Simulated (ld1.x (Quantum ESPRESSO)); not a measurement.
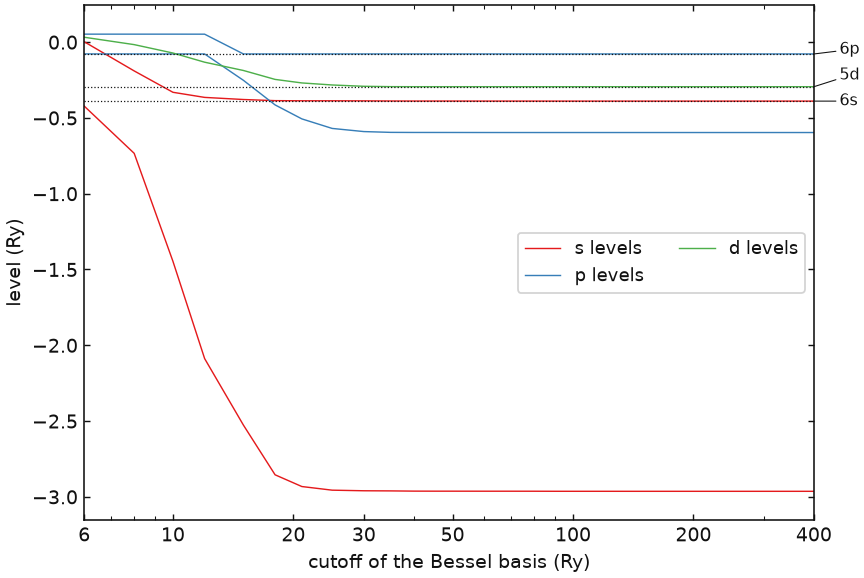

The pseudo-atom Hamiltonian at the reference potential is diagonalised in spherical Bessel functions (20 bohr box) up to the cutoff. Curves: the lowest levels of each channel that holds a bound state. Dotted lines: the all-electron valence levels.

Rhenium, norm-conserving Troullier–Martins (Kleinman–Bylander form), made with ld1.x (Quantum ESPRESSO) 7.5 (PBE, scalar-relativistic). Core [Xe] 4f14, reference 5d6 6s1 6p0. Waves: 6s (bound): rc 2.00 bohr; 6p (bound, empty): rc 2.95 bohr; 5d (bound): rc 1.90 bohr. Local part: the d channel. Core correction: none.

**Check the spectrum for spurious states.**

Ghost states below the valence levels: s at -40.3 eV, p at -8.1 eV. A ghost is a curve that settles on no dotted line: a bound state with no counterpart among the valence levels. In Ry: s -2.96, p -0.60.

**Read the all-electron valence levels.**

6s: -0.39 Ry; 6p: -0.08 Ry; 5d: -0.29 Ry.

**From which cutoff on does the ghost show?**

The lowest s curve lies clearly below the lowest valence level of its channel from about 8 Ry on and ends at -2.96 Ry.

The run behind this needed 2 s (wall time) on one thread (processor not recorded).
